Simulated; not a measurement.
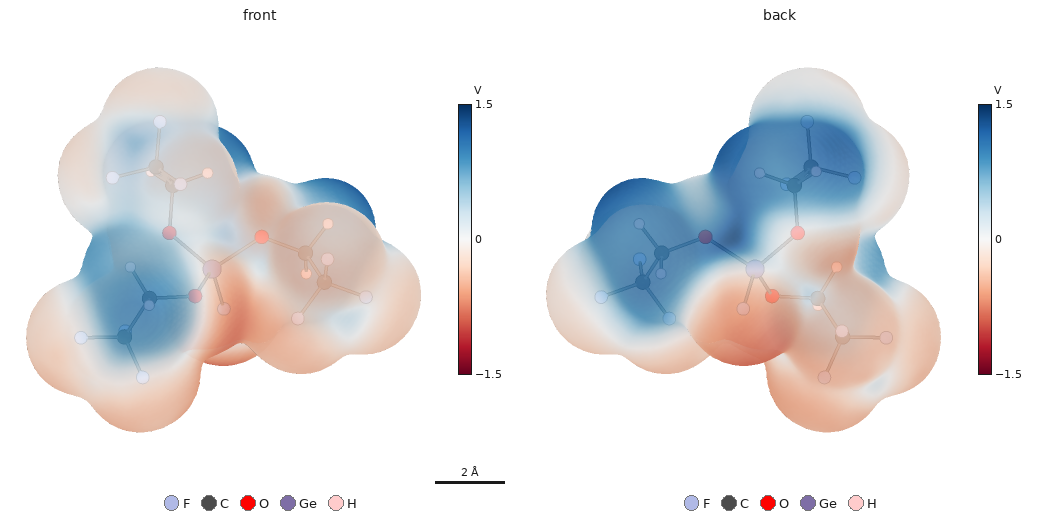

C6H6F10GeO3 (SMILES FC(F)(F)C[O][Ge]([F])([O]CC(F)(F)F)[O]CC(F)(F)F). The electrostatic potential painted on the density surface at 0.001 e/bohr³, seen from the front and from behind; the colour scale runs from red (negative) to blue (positive).

Geometry: PBE0-D4/def2-TZVP.

The calculation used RKS PBE0-D4/def2-TZVPP.

Input

```
crystal:
  periodic: [false, false, false]
  atoms:
    - {symbol: F, position_ang: [-1.963915, 1.416463, 0.778704]}
    - {symbol: C, position_ang: [-2.895383, 0.886015, -0.029025]}
    - {symbol: F, position_ang: [-3.754264, 1.851495, -0.358408]}
    - {symbol: F, position_ang: [-3.555278, -0.030746, 0.683481]}
    - {symbol: C, position_ang: [-2.262195, 0.294732, -1.271357]}
    - {symbol: O, position_ang: [-1.346480, -0.708666, -0.932901]}
    - {symbol: Ge, position_ang: [0.327099, -0.375645, -0.536305]}
    - {symbol: F, position_ang: [1.311422, -1.423181, -1.466587]}
    - {symbol: O, position_ang: [0.698567, 1.259084, -1.042085]}
    - {symbol: C, position_ang: [1.914724, 1.622887, -1.636610]}
    - {symbol: C, position_ang: [2.987123, 1.863593, -0.593831]}
    - {symbol: F, position_ang: [2.656473, 2.835703, 0.254659]}
    - {symbol: F, position_ang: [3.210958, 0.757337, 0.126343]}
    - {symbol: F, position_ang: [4.132279, 2.206470, -1.191536]}
    - {symbol: O, position_ang: [0.637718, -0.615049, 1.162187]}
    - {symbol: C, position_ang: [-0.224474, -1.331076, 2.004151]}
    - {symbol: C, position_ang: [0.011007, -2.822853, 1.889520]}
    - {symbol: F, position_ang: [-0.842376, -3.481812, 2.678978]}
    - {symbol: F, position_ang: [-0.184280, -3.241483, 0.630506]}
    - {symbol: F, position_ang: [1.248427, -3.169544, 2.238360]}
    - {symbol: H, position_ang: [-3.057197, -0.152732, -1.872028]}
    - {symbol: H, position_ang: [-1.810510, 1.118114, -1.832680]}
    - {symbol: H, position_ang: [2.293711, 0.865222, -2.329084]}
    - {symbol: H, position_ang: [1.761799, 2.557479, -2.180419]}
    - {symbol: H, position_ang: [-1.281836, -1.148018, 1.792800]}
    - {symbol: H, position_ang: [-0.013136, -1.033788, 3.033176]}
basis:
  gaussian: {orbitals: def2-TZVPP}
hamiltonian: {xc: pbe0, dispersion: d4}
output: {orbitals: {seedname: orbitals}}
```

Launched as:

```sh
dft run in.yaml --threads 11 --pin off --events-out ev --progress --plain --max-ram 174080MiB --backend cuda --devices 0, --max-vram 75GiB
```

Where is the surface potential most negative and most positive?

The most negative region (about −0.8 V) lies over F8 and O15, the most positive (about +1.2 V) over Ge7, H21, H22 and H24.

Time and hardware: the PBE0-D4/def2-TZVPP single point behind this (26 atoms in its input) took 7 s on one NVIDIA H100 GPU, with 11 threads of AMD EPYC 7R13. The host was shared, and the program was a development build.
